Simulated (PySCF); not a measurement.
# C4H6BN: core binding energies at several levels of theory, part 4 of 4

PySCF 2.14.0. Atoms count from 0. The steps go on from the part before.

## 8. Core-electron binding energies: SCAN, X2C

The job: settings as JSON, then the geometry in Å.

```
{"job": {"kind": "xps", "basis": "def2-TZVP"}, "charge": 0, "multiplicity": 1}
C      1.792051     1.576401    -0.673972
C      1.489285     0.401611    -0.589007
C      1.190194    -0.988191    -0.509436
C     -0.005620    -1.531169    -0.187467
B     -1.338038    -0.793622     0.195282
N     -1.495865     0.582625     0.080730
H      2.065473     2.612829    -0.747790
H      2.041799    -1.642356    -0.738710
H     -0.022489    -2.627347    -0.182740
H     -2.276584    -1.440569     0.608808
H     -2.353303     1.052209     0.337319
H     -0.759646     1.198219    -0.245653
```

With the program's defaults for keys left out, this is: delta-SCF UKS SCAN, def2-TZVP on the ionised atom, pcseg-1 elsewhere, spin-free X2C.

Output:

```text
ground state, core basis on atom 0 (C), 131 functions
  cycle   1  E = -235.45708415  |g| = 5.40e-01
  cycle   2  E = -235.39402118  |g| = 7.17e-01
  cycle   3  E = -235.52004230  |g| = 2.21e-01
  cycle   4  E = -235.53396665  |g| = 6.17e-02
  cycle   5  E = -235.53470792  |g| = 3.55e-02
  cycle   6  E = -235.53503743  |g| = 9.37e-03
  cycle   7  E = -235.53504947  |g| = 6.37e-03
  cycle   8  E = -235.53506146  |g| = 1.25e-03
  cycle   9  E = -235.53506148  |g| = 3.17e-04
  E(ground) = -235.54802375 Eh
hole in C 1s of atom 0
  cycle   1  E = -224.28055310  |g| = 1.47e+00
  cycle   2  E = -221.30200948  |g| = 2.31e+00
  cycle   3  E = -224.31804016  |g| = 8.61e-01
  cycle   4  E = -224.71351429  |g| = 4.97e-01
  cycle   5  E = -224.81254898  |g| = 2.75e-01
  cycle   6  E = -224.85018906  |g| = 5.35e-02
  cycle   7  E = -224.85189528  |g| = 1.94e-02
  cycle   8  E = -224.85221087  |g| = 1.28e-02
  cycle   9  E = -224.85239938  |g| = 7.46e-03
  cycle  10  E = -224.85253746  |g| = 5.70e-03
  cycle  11  E = -224.85260017  |g| = 3.52e-03
  cycle  12  E = -224.85261527  |g| = 2.49e-03
  cycle  13  E = -224.85262237  |g| = 1.04e-03
  cycle  14  E = -224.85262618  |g| = 5.06e-04
  cycle  15  E = -224.85262600  |g| = 2.62e-04
  E(ion) = -224.86435854 Eh   <S^2> = 0.8405   hole on atom = 1.000   binding energy = 290.717 eV
ground state, core basis on atom 1 (C), 131 functions
  cycle   1  E = -235.53553488  |g| = 3.61e-02
  cycle   2  E = -235.53316161  |g| = 9.88e-02
  cycle   3  E = -235.53586549  |g| = 8.63e-03
  cycle   4  E = -235.53588445  |g| = 2.72e-03
  cycle   5  E = -235.53588645  |g| = 1.55e-03
  cycle   6  E = -235.53588743  |g| = 4.35e-04
  E(ground) = -235.54912636 Eh
hole in C 1s of atom 1
  cycle   1  E = -224.27449445  |g| = 1.47e+00
  cycle   2  E = -219.47784480  |g| = 2.69e+00
  cycle   3  E = -223.84939579  |g| = 1.10e+00
  cycle   4  E = -224.65994067  |g| = 5.84e-01
  cycle   5  E = -224.76242672  |g| = 3.54e-01
  cycle   6  E = -224.80914027  |g| = 1.78e-01
  cycle   7  E = -224.82915768  |g| = 2.93e-02
  cycle   8  E = -224.82990822  |g| = 1.66e-02
  cycle   9  E = -224.83025290  |g| = 1.04e-02
  cycle  10  E = -224.83047835  |g| = 9.11e-03
  cycle  11  E = -224.83073198  |g| = 6.71e-03
  cycle  12  E = -224.83089422  |g| = 4.54e-03
  cycle  13  E = -224.83098791  |g| = 3.60e-03
  cycle  14  E = -224.83105543  |g| = 2.53e-03
  cycle  15  E = -224.83110105  |g| = 1.62e-03
  cycle  16  E = -224.83111429  |g| = 7.90e-04
  cycle  17  E = -224.83111479  |g| = 5.01e-04
  cycle  18  E = -224.83111665  |g| = 3.36e-04
  E(ion) = -224.84246858 Eh   <S^2> = 0.9208   hole on atom = 1.000   binding energy = 291.343 eV
ground state, core basis on atom 2 (C), 131 functions
  cycle   1  E = -235.53278713  |g| = 2.69e-02
  cycle   2  E = -235.53190677  |g| = 6.21e-02
  cycle   3  E = -235.53293935  |g| = 1.10e-02
  cycle   4  E = -235.53297193  |g| = 4.02e-03
  cycle   5  E = -235.53297408  |g| = 2.13e-03
  cycle   6  E = -235.53297558  |g| = 3.84e-04
  E(ground) = -235.54579088 Eh
hole in C 1s of atom 2
  cycle   1  E = -224.25501895  |g| = 1.48e+00
  cycle   2  E = -222.43555667  |g| = 2.15e+00
  cycle   3  E = -224.34504790  |g| = 9.24e-01
  cycle   4  E = -224.68057363  |g| = 4.82e-01
  cycle   5  E = -224.76870776  |g| = 2.99e-01
  cycle   6  E = -224.81673336  |g| = 9.36e-02
  cycle   7  E = -224.82031179  |g| = 4.19e-02
  cycle   8  E = -224.82131298  |g| = 1.40e-02
  cycle   9  E = -224.82149505  |g| = 7.01e-03
  cycle  10  E = -224.82160196  |g| = 4.62e-03
  cycle  11  E = -224.82170826  |g| = 3.75e-03
  cycle  12  E = -224.82182094  |g| = 2.91e-03
  cycle  13  E = -224.82187378  |g| = 2.28e-03
  cycle  14  E = -224.82190357  |g| = 1.17e-03
  cycle  15  E = -224.82190615  |g| = 6.65e-04
  cycle  16  E = -224.82190684  |g| = 4.43e-04
  E(ion) = -224.83353107 Eh   <S^2> = 0.8522   hole on atom = 1.000   binding energy = 291.495 eV
ground state, core basis on atom 3 (C), 131 functions
  cycle   1  E = -235.53157104  |g| = 3.08e-02
  cycle   2  E = -235.53054230  |g| = 6.80e-02
  cycle   3  E = -235.53182222  |g| = 5.91e-03
  cycle   4  E = -235.53183133  |g| = 3.08e-03
  cycle   5  E = -235.53183377  |g| = 1.39e-03
  cycle   6  E = -235.53183338  |g| = 5.83e-04
  cycle   7  E = -235.53183324  |g| = 2.05e-04
  E(ground) = -235.54451824 Eh
hole in C 1s of atom 3
  cycle   1  E = -224.29349094  |g| = 1.47e+00
  cycle   2  E = -222.90366875  |g| = 1.97e+00
  cycle   3  E = -224.49490988  |g| = 7.84e-01
  cycle   4  E = -224.70919921  |g| = 5.11e-01
  cycle   5  E = -224.83156431  |g| = 2.56e-01
  cycle   6  E = -224.86640643  |g| = 5.02e-02
  cycle   7  E = -224.86767102  |g| = 2.25e-02
  cycle   8  E = -224.86796141  |g| = 9.61e-03
  cycle   9  E = -224.86809711  |g| = 6.03e-03
  cycle  10  E = -224.86816920  |g| = 4.39e-03
  cycle  11  E = -224.86823934  |g| = 3.75e-03
  cycle  12  E = -224.86828539  |g| = 1.72e-03
  cycle  13  E = -224.86829472  |g| = 7.60e-04
  cycle  14  E = -224.86829653  |g| = 4.19e-04
  E(ion) = -224.87965839 Eh   <S^2> = 0.8327   hole on atom = 1.000   binding energy = 290.206 eV
ground state, core basis on atom 4 (B), 131 functions
  cycle   1  E = -235.52602708  |g| = 3.42e-02
  cycle   2  E = -235.52514170  |g| = 6.06e-02
  cycle   3  E = -235.52620678  |g| = 1.45e-02
  cycle   4  E = -235.52626267  |g| = 6.39e-03
  cycle   5  E = -235.52627319  |g| = 2.54e-03
  cycle   6  E = -235.52627465  |g| = 4.04e-04
  E(ground) = -235.53910207 Eh
hole in B 1s of atom 4
  cycle   1  E = -227.93742414  |g| = 1.15e+00
  cycle   2  E = -226.26024719  |g| = 1.71e+00
  cycle   3  E = -227.96293214  |g| = 7.01e-01
  cycle   4  E = -228.25984225  |g| = 3.78e-01
  cycle   5  E = -228.32317989  |g| = 1.61e-01
  cycle   6  E = -228.33019320  |g| = 1.20e-01
  cycle   7  E = -228.33792170  |g| = 2.48e-02
  cycle   8  E = -228.33831853  |g| = 1.18e-02
  cycle   9  E = -228.33844876  |g| = 8.24e-03
  cycle  10  E = -228.33855925  |g| = 5.46e-03
  cycle  11  E = -228.33862488  |g| = 3.50e-03
  cycle  12  E = -228.33864806  |g| = 1.86e-03
  cycle  13  E = -228.33865756  |g| = 1.37e-03
  cycle  14  E = -228.33866010  |g| = 7.57e-04
  cycle  15  E = -228.33866291  |g| = 5.74e-04
  cycle  16  E = -228.33866434  |g| = 4.96e-04
  E(ion) = -228.35288154 Eh   <S^2> = 0.8126   hole on atom = 1.000   binding energy = 195.547 eV
ground state, core basis on atom 5 (N), 131 functions
  cycle   1  E = -235.54263873  |g| = 1.20e-02
  cycle   2  E = -235.54262786  |g| = 1.08e-02
  cycle   3  E = -235.54263759  |g| = 8.06e-03
  cycle   4  E = -235.54265112  |g| = 3.57e-03
  cycle   5  E = -235.54265494  |g| = 7.44e-04
  cycle   6  E = -235.54265477  |g| = 7.40e-05
  E(ground) = -235.55305498 Eh
hole in N 1s of atom 5
  cycle   1  E = -219.96128182  |g| = 1.80e+00
  cycle   2  E = -219.07050188  |g| = 1.97e+00
  cycle   3  E = -220.45916123  |g| = 5.55e-01
  cycle   4  E = -220.46582675  |g| = 4.95e-01
  cycle   5  E = -220.63039852  |g| = 1.52e-01
  cycle   6  E = -220.63848232  |g| = 1.06e-01
  cycle   7  E = -220.64426362  |g| = 3.24e-02
  cycle   8  E = -220.64479121  |g| = 7.00e-03
  cycle   9  E = -220.64482330  |g| = 2.27e-03
  cycle  10  E = -220.64482640  |g| = 1.21e-03
  cycle  11  E = -220.64482787  |g| = 5.27e-04
  cycle  12  E = -220.64482842  |g| = 3.95e-04
  E(ion) = -220.65389196 Eh   <S^2> = 0.7633   hole on atom = 1.000   binding energy = 405.427 eV
```

Run time: 27 s. Hardware: 1 thread of Intel Xeon 6975P-C, shared host; peak memory 0.56 GiB.

The holes in one table. −ε is the ground-state orbital energy:

| hole | stands for | environment | ΔSCF (eV) | −ε (eV) | ⟨S²⟩ |
| --- | --- | --- | --- | --- | --- |
| C1s on C0 | C0 | terminal alkyne carbon | 290.72 | 273.9 | 0.841 |
| C1s on C1 | C1 | alkyne carbon | 291.34 (doubtful) | 274.0 | 0.921 |
| C1s on C2 | C2 | alkene CH | 291.50 (doubtful) | 274.5 | 0.852 |
| C1s on C3 | C3 | alkene CH | 290.21 | 273.4 | 0.833 |
| B1s on B4 | B4 | boron bonded to C, N, H | 195.55 | 179.6 | 0.813 |
| N1s on N5 | N5 | nitrogen bonded to B, 2 H | 405.43 | 385.8 | 0.763 |

Doubtful: the ion did not converge, its hole moved, or its ⟨S²⟩ is well above 0.75. Rows just under that mark are hardly safer.

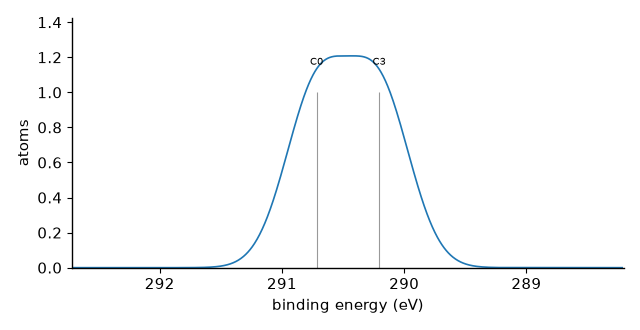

The C1s photoelectron lines, weighted by the number of atoms. Only 2 of the 4 C atoms are covered by sound results. Lines are broadened to a width of 0.60 eV (Gaussian).

## 9. Core holes by ΔSCF: SCAN, non-relativistic

Same as in step 8 but for these lines:

```diff
@@ -1,2 +1,2 @@
-{"job": {"kind": "xps", "basis": "def2-TZVP"}, "charge": 0, "multiplicity": 1}
+{"job": {"kind": "xps", "x2c": false}, "charge": 0, "multiplicity": 1}
 C      1.792051     1.576401    -0.673972
```

Method: delta-SCF UKS SCAN, pcX-2 on the ionised atom, pcseg-1 elsewhere, non-relativistic.

Output:

```text
ground state, core basis on atom 0 (C), 145 functions
  cycle   1  E = -235.36621011  |g| = 5.42e-01
  cycle   2  E = -235.30499803  |g| = 7.12e-01
  cycle   3  E = -235.42838460  |g| = 2.21e-01
  cycle   4  E = -235.44217735  |g| = 6.42e-02
  cycle   5  E = -235.44292220  |g| = 3.89e-02
  cycle   6  E = -235.44331974  |g| = 9.83e-03
  cycle   7  E = -235.44333551  |g| = 6.53e-03
  cycle   8  E = -235.44334730  |g| = 1.25e-03
  cycle   9  E = -235.44334846  |g| = 3.15e-04
  E(ground) = -235.45589199 Eh
hole in C 1s of atom 0
  cycle   1  E = -224.19104650  |g| = 1.50e+00
  cycle   2  E = -221.14489238  |g| = 2.48e+00
  cycle   3  E = -224.33131779  |g| = 7.97e-01
  cycle   4  E = -224.59420391  |g| = 5.82e-01
  cycle   5  E = -224.75269186  |g| = 2.34e-01
  cycle   6  E = -224.77849495  |g| = 5.57e-02
  cycle   7  E = -224.78026131  |g| = 2.16e-02
  cycle   8  E = -224.78062068  |g| = 1.39e-02
  cycle   9  E = -224.78082171  |g| = 7.55e-03
  cycle  10  E = -224.78096068  |g| = 5.79e-03
  cycle  11  E = -224.78102418  |g| = 3.57e-03
  cycle  12  E = -224.78103673  |g| = 2.47e-03
  cycle  13  E = -224.78104269  |g| = 9.34e-04
  cycle  14  E = -224.78104474  |g| = 4.81e-04
  E(ion) = -224.79259638 Eh   <S^2> = 0.8473   hole on atom = 1.000   binding energy = 290.163 eV
ground state, core basis on atom 1 (C), 145 functions
  cycle   1  E = -235.44372264  |g| = 4.99e-02
  cycle   2  E = -235.44180683  |g| = 8.94e-02
  cycle   3  E = -235.44378743  |g| = 2.81e-02
  cycle   4  E = -235.44399173  |g| = 8.70e-03
  cycle   5  E = -235.44401162  |g| = 2.06e-03
  cycle   6  E = -235.44401287  |g| = 5.05e-04
  cycle   7  E = -235.44401344  |g| = 2.06e-04
  E(ground) = -235.45683951 Eh
hole in C 1s of atom 1
  cycle   1  E = -224.18405349  |g| = 1.51e+00
  cycle   2  E = -219.27594367  |g| = 2.85e+00
  cycle   3  E = -223.83716416  |g| = 1.07e+00
  cycle   4  E = -224.54787725  |g| = 6.40e-01
  cycle   5  E = -224.69397950  |g| = 3.43e-01
  cycle   6  E = -224.73542217  |g| = 1.84e-01
  cycle   7  E = -224.75636342  |g| = 3.31e-02
  cycle   8  E = -224.75725149  |g| = 1.81e-02
  cycle   9  E = -224.75764740  |g| = 1.14e-02
  cycle  10  E = -224.75792645  |g| = 1.01e-02
  cycle  11  E = -224.75825488  |g| = 7.75e-03
  cycle  12  E = -224.75846615  |g| = 5.07e-03
  cycle  13  E = -224.75855860  |g| = 3.63e-03
  cycle  14  E = -224.75861148  |g| = 2.19e-03
  cycle  15  E = -224.75863745  |g| = 1.35e-03
  cycle  16  E = -224.75864463  |g| = 6.09e-04
  cycle  17  E = -224.75864608  |g| = 5.22e-04
  cycle  18  E = -224.75864594  |g| = 4.47e-04
  E(ion) = -224.76979053 Eh   <S^2> = 0.9327   hole on atom = 1.000   binding energy = 290.809 eV
ground state, core basis on atom 2 (C), 145 functions
  cycle   1  E = -235.44054933  |g| = 4.31e-02
  cycle   2  E = -235.43997891  |g| = 5.09e-02
  cycle   3  E = -235.44033753  |g| = 3.42e-02
  cycle   4  E = -235.44064958  |g| = 1.16e-02
  cycle   5  E = -235.44068421  |g| = 2.24e-03
  cycle   6  E = -235.44068464  |g| = 3.73e-04
  E(ground) = -235.45315606 Eh
hole in C 1s of atom 2
  cycle   1  E = -224.16477648  |g| = 1.51e+00
  cycle   2  E = -222.30733169  |g| = 2.29e+00
  cycle   3  E = -224.31742969  |g| = 8.81e-01
  cycle   4  E = -224.58367678  |g| = 5.20e-01
  cycle   5  E = -224.70149715  |g| = 2.79e-01
  cycle   6  E = -224.74307495  |g| = 8.96e-02
  cycle   7  E = -224.74628722  |g| = 4.24e-02
  cycle   8  E = -224.74727414  |g| = 1.50e-02
  cycle   9  E = -224.74747503  |g| = 7.38e-03
  cycle  10  E = -224.74758199  |g| = 4.80e-03
  cycle  11  E = -224.74769872  |g| = 3.70e-03
  cycle  12  E = -224.74781682  |g| = 2.78e-03
  cycle  13  E = -224.74785782  |g| = 1.98e-03
  cycle  14  E = -224.74787966  |g| = 1.01e-03
  cycle  15  E = -224.74788184  |g| = 7.00e-04
  cycle  16  E = -224.74788243  |g| = 4.83e-04
  E(ion) = -224.75952285 Eh   <S^2> = 0.8548   hole on atom = 1.000   binding energy = 290.989 eV
ground state, core basis on atom 3 (C), 145 functions
  cycle   1  E = -235.43929131  |g| = 4.62e-02
  cycle   2  E = -235.43850192  |g| = 6.06e-02
  cycle   3  E = -235.43931980  |g| = 2.44e-02
  cycle   4  E = -235.43949136  |g| = 5.99e-03
  cycle   5  E = -235.43950345  |g| = 1.24e-03
  cycle   6  E = -235.43950398  |g| = 6.79e-04
  cycle   7  E = -235.43950280  |g| = 2.11e-04
  E(ground) = -235.45176206 Eh
hole in C 1s of atom 3
  cycle   1  E = -224.20281410  |g| = 1.51e+00
  cycle   2  E = -222.76721146  |g| = 2.13e+00
  cycle   3  E = -224.49271758  |g| = 7.09e-01
  cycle   4  E = -224.58396468  |g| = 5.76e-01
  cycle   5  E = -224.76704568  |g| = 2.22e-01
  cycle   6  E = -224.79241445  |g| = 5.24e-02
  cycle   7  E = -224.79387485  |g| = 2.33e-02
  cycle   8  E = -224.79416655  |g| = 1.09e-02
  cycle   9  E = -224.79431207  |g| = 5.65e-03
  cycle  10  E = -224.79438912  |g| = 4.22e-03
  cycle  11  E = -224.79444798  |g| = 3.73e-03
  cycle  12  E = -224.79448539  |g| = 1.61e-03
  cycle  13  E = -224.79449243  |g| = 7.71e-04
  cycle  14  E = -224.79449472  |g| = 4.14e-04
  E(ion) = -224.80577609 Eh   <S^2> = 0.8362   hole on atom = 1.000   binding energy = 289.692 eV
ground state, core basis on atom 4 (B), 145 functions
  cycle   1  E = -235.43278082  |g| = 4.17e-02
  cycle   2  E = -235.43217078  |g| = 5.14e-02
  cycle   3  E = -235.43277406  |g| = 2.54e-02
  cycle   4  E = -235.43295555  |g| = 9.09e-03
  cycle   5  E = -235.43297478  |g| = 3.98e-03
  cycle   6  E = -235.43297850  |g| = 5.92e-04
  cycle   7  E = -235.43297826  |g| = 2.76e-04
  E(ground) = -235.44610569 Eh
hole in B 1s of atom 4
  cycle   1  E = -227.84571757  |g| = 1.17e+00
  cycle   2  E = -226.05451343  |g| = 1.88e+00
  cycle   3  E = -227.93187721  |g| = 6.57e-01
  cycle   4  E = -228.16200393  |g| = 4.13e-01
  cycle   5  E = -228.24665845  |g| = 1.54e-01
  cycle   6  E = -228.25214697  |g| = 1.19e-01
  cycle   7  E = -228.25965799  |g| = 2.97e-02
  cycle   8  E = -228.26018420  |g| = 1.29e-02
  cycle   9  E = -228.26030827  |g| = 8.74e-03
  cycle  10  E = -228.26040644  |g| = 5.30e-03
  cycle  11  E = -228.26047148  |g| = 3.18e-03
  cycle  12  E = -228.26048781  |g| = 1.71e-03
  cycle  13  E = -228.26049458  |g| = 1.14e-03
  cycle  14  E = -228.26049633  |g| = 1.12e-03
  cycle  15  E = -228.26049936  |g| = 6.01e-04
  cycle  16  E = -228.26050098  |g| = 5.05e-04
  cycle  17  E = -228.26050286  |g| = 4.59e-04
  E(ion) = -228.27408898 Eh   <S^2> = 0.8208   hole on atom = 1.000   binding energy = 195.161 eV
ground state, core basis on atom 5 (N), 145 functions
  cycle   1  E = -235.45114403  |g| = 4.42e-02
  cycle   2  E = -235.45114583  |g| = 8.22e-03
  cycle   3  E = -235.45111902  |g| = 1.30e-02
  cycle   4  E = -235.45115523  |g| = 4.85e-03
  cycle   5  E = -235.45116225  |g| = 7.49e-04
  cycle   6  E = -235.45116232  |g| = 1.45e-04
  E(ground) = -235.46110830 Eh
hole in N 1s of atom 5
  cycle   1  E = -219.87460747  |g| = 1.86e+00
  cycle   2  E = -218.93791729  |g| = 2.16e+00
  cycle   3  E = -220.42316383  |g| = 5.07e-01
  cycle   4  E = -220.38058682  |g| = 5.13e-01
  cycle   5  E = -220.56542832  |g| = 1.44e-01
  cycle   6  E = -220.57185377  |g| = 1.08e-01
  cycle   7  E = -220.57788444  |g| = 3.37e-02
  cycle   8  E = -220.57846166  |g| = 7.17e-03
  cycle   9  E = -220.57849548  |g| = 2.20e-03
  cycle  10  E = -220.57849799  |g| = 1.18e-03
  cycle  11  E = -220.57849954  |g| = 5.71e-04
  cycle  12  E = -220.57850003  |g| = 4.20e-04
  E(ion) = -220.58727556 Eh   <S^2> = 0.7645   hole on atom = 1.000   binding energy = 404.738 eV
```

Wall time 26 s (1 thread of Intel Xeon 6975P-C, shared host); peak memory 0.56 GiB.

Binding energies by hole, beside the orbital energy of the ground state; the difference holds orbital relaxation and, for a density functional, its self-interaction error:

| hole | stands for | environment | ΔSCF (eV) | −ε (eV) | ⟨S²⟩ |
| --- | --- | --- | --- | --- | --- |
| C1s on C0 | C0 | terminal alkyne carbon | 290.16 | 273.8 | 0.847 |
| C1s on C1 | C1 | alkyne carbon | 290.81 (doubtful) | 274.1 | 0.933 |
| C1s on C2 | C2 | alkene CH | 290.99 (doubtful) | 274.5 | 0.855 |
| C1s on C3 | C3 | alkene CH | 289.69 | 273.4 | 0.836 |
| B1s on B4 | B4 | boron bonded to C, N, H | 195.16 | 179.5 | 0.821 |
| N1s on N5 | N5 | nitrogen bonded to B, 2 H | 404.74 | 385.8 | 0.764 |

Doubtful: the ion did not converge, its hole moved, or its ⟨S²⟩ is well above 0.75. Rows just under that mark are hardly safer.

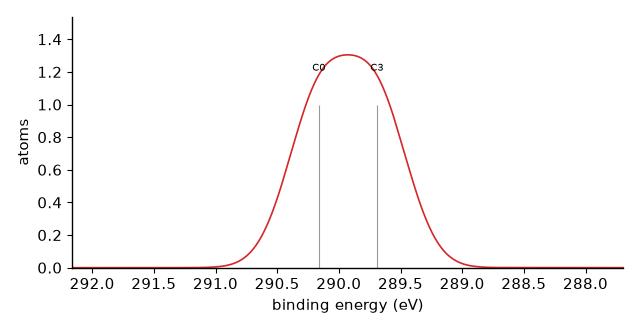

The C1s photoelectron lines, weighted by the number of atoms. Only 2 of the 4 C atoms are covered by sound results. Lines are broadened to a width of 0.60 eV (Gaussian).

## 10. Results

What follows sums up all 4 parts.

```
                                                                      quantity                                          value
                  C1s binding energies, SCAN/pcX-2 (standing for 2 of 4 atoms)                        C0 290.27, C3 289.80 eV
                                              B1s binding energies, SCAN/pcX-2                                   B4 195.21 eV
                                              N1s binding energies, SCAN/pcX-2                                   N5 404.95 eV
                                             C1s binding energies, B3LYP/pcX-2  C2 291.18, C1 291.09, C0 290.45, C3 289.91 eV
                                             B1s binding energies, B3LYP/pcX-2                                   B4 195.52 eV
                                             N1s binding energies, B3LYP/pcX-2                                   N5 404.87 eV
                                              C1s binding energies, PBE0/pcX-2  C2 290.67, C1 290.58, C0 289.92, C3 289.42 eV
                                              B1s binding energies, PBE0/pcX-2                                   B4 194.87 eV
                                              N1s binding energies, PBE0/pcX-2                                   N5 404.40 eV
                                               C1s binding energies, PBE/pcX-2  C2 290.22, C1 290.11, C0 289.49, C3 289.01 eV
                                               B1s binding energies, PBE/pcX-2                                   B4 194.35 eV
                                               N1s binding energies, PBE/pcX-2                                   N5 404.08 eV
                                                N1s binding energies, HF/pcX-2                                   N5 404.48 eV
                  C1s binding energies, SCAN/pcX-1 (standing for 3 of 4 atoms)             C2 291.13, C0 290.33, C3 289.81 eV
                                              B1s binding energies, SCAN/pcX-1                                   B4 195.21 eV
                                              N1s binding energies, SCAN/pcX-1                                   N5 404.96 eV
              C1s binding energies, SCAN/def2-TZVP (standing for 2 of 4 atoms)                        C0 290.72, C3 290.21 eV
                                          B1s binding energies, SCAN/def2-TZVP                                   B4 195.55 eV
                                          N1s binding energies, SCAN/def2-TZVP                                   N5 405.43 eV
C1s binding energies, SCAN/pcX-2, non-relativistic (standing for 2 of 4 atoms)                        C0 290.16, C3 289.69 eV
                            B1s binding energies, SCAN/pcX-2, non-relativistic                                   B4 195.16 eV
                            N1s binding energies, SCAN/pcX-2, non-relativistic                                   N5 404.74 eV
```

Single values in the summary come from the first sound run of each kind (SCAN/pcX-2), which need not be the best level. At SCAN/pcX-2: The C1s levels kept as sound span 0.47 eV, from C3 (alkene CH) up to C0 (terminal alkyne carbon). Only 2 of the 4 C atoms are covered by sound results. At B3LYP/pcX-2: C2 (alkene CH) binds its C1s electron 1.27 eV more tightly than C3 (alkene CH). At PBE0/pcX-2: The C1s levels kept as sound span 1.26 eV, from C3 (alkene CH) up to C2 (alkene CH). At PBE/pcX-2: C2 (alkene CH) binds its C1s electron 1.21 eV more tightly than C3 (alkene CH). At SCAN/pcX-1: C2 (alkene CH) binds its C1s electron 1.32 eV more tightly than C3 (alkene CH). Only 3 of the 4 C atoms are covered by sound results. At SCAN/def2-TZVP: C0 (terminal alkyne carbon) binds its C1s electron 0.51 eV more tightly than C3 (alkene CH). At SCAN/pcX-2, non-relativistic: C0 (terminal alkyne carbon) binds its C1s electron 0.47 eV more tightly than C3 (alkene CH).
